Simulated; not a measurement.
## Single-point calculation, with input and output: WN2H4S2 (charge −1)

The run: single-point calculation of WN2H4S2, charge −1, multiplicity 2. Method and program: UKS wB97/x2c-TZVPPall.

The geometry comes from this level: PBE0-D4/def2-TZVP.

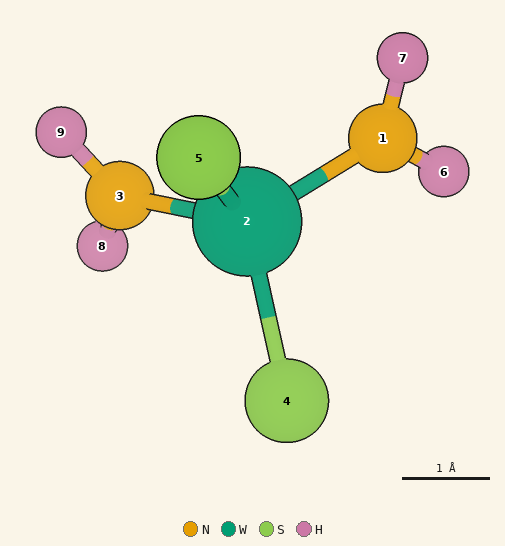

**Figure 1.** The structure as given in the input (ball-and-stick view, seen at a tilt; atoms are numbered from 1 in the order of the input). Sticks mark near contacts. Bond lengths as drawn: H–N 1.01 Å, N–W 1.93 Å and S–W 2.13 Å.

### The input
```yaml
crystal:
  periodic: [false, false, false]
  atoms:
    - {symbol: N, position_ang: [-1.087458, 1.254349, -0.133632]}
    - {symbol: W, position_ang: [0.221327, -0.102449, -0.555277]}
    - {symbol: N, position_ang: [0.732435, -1.090012, 1.024308]}
    - {symbol: S, position_ang: [-0.672980, -1.470816, -1.919964]}
    - {symbol: S, position_ang: [1.958118, 0.875943, -1.304204]}
    - {symbol: H, position_ang: [-2.083987, 1.106130, -0.173104]}
    - {symbol: H, position_ang: [-0.853880, 2.203271, 0.114529]}
    - {symbol: H, position_ang: [0.278246, -1.936814, 1.329653]}
    - {symbol: H, position_ang: [1.508178, -0.839583, 1.617691]}
basis:
  gaussian: {orbitals: x2c-TZVPPall}
total_charge: -1
magnetization: {spin_polarized: true, initial_magnetization: 1}
hamiltonian: {xc: {name: wB97}}
scf: {lower_state_search: full}
outputs: {forces: true}
output: {forces: true}
```

Hardware: 4 threads of Arm Neoverse N1, 23 GiB of memory available, shared host.

Launched with:
```bash
dft run in.yaml --threads 4 --pin off --events-out ev --progress --plain --max-ram 10444MiB
```

### The program's output
```
Error: YAML parse error: error: line 19 column 1: unknown field `outputs`, expected one of crystal, accuracy, basis, kpoints, hamiltonian, magnetization, projection, total_charge, correlation, batch, efield, external_charges, scf, relax, neb, saddle, md, ramp, phonons, dielectric, real_time, elastic, magnetic_configurations, gw, evaluate, workflow, output, checkpoint, execution
  --> <input>:19:1
   |
17 | hamiltonian: {xc: {name: wB97}}
18 | scf: {lower_state_search: full}
19 | outputs: {forces: true}
   | ^ unknown field `outputs`, expected one of crystal, accuracy, basis, kpoints, hamiltonian, magnetization, projection, total_charge, correlation, batch, efield, external_charges, scf, relax, neb, saddle, md, ramp, phonons, dielectric, real_time, elastic, magnetic_configurations, gw, evaluate, workflow, output, checkpoint, execution
20 | output: {forces: true}
   |
```

### What the run reported

```json
{"quantity": "outcome", "value": "refused by the program"}
```

The input was spoiled on purpose: key. The program refused the input: “YAML parse error: error: line 19 column 1: unknown field `outputs`, expected one of crystal, accuracy, basis, kpoints, hamiltonian, magnetization, projection, total_charge, correlation, batch, efield, external_charges, scf, relax, neb, saddle, md, ramp, phonons, dielectric, real_time, elastic, magnetic_configurations, …”

The run behind this (9 atoms in its input) lasted 0.05 s of wall time on 4 threads of Arm Neoverse V2. The machine was shared with other jobs. The program was a development build.
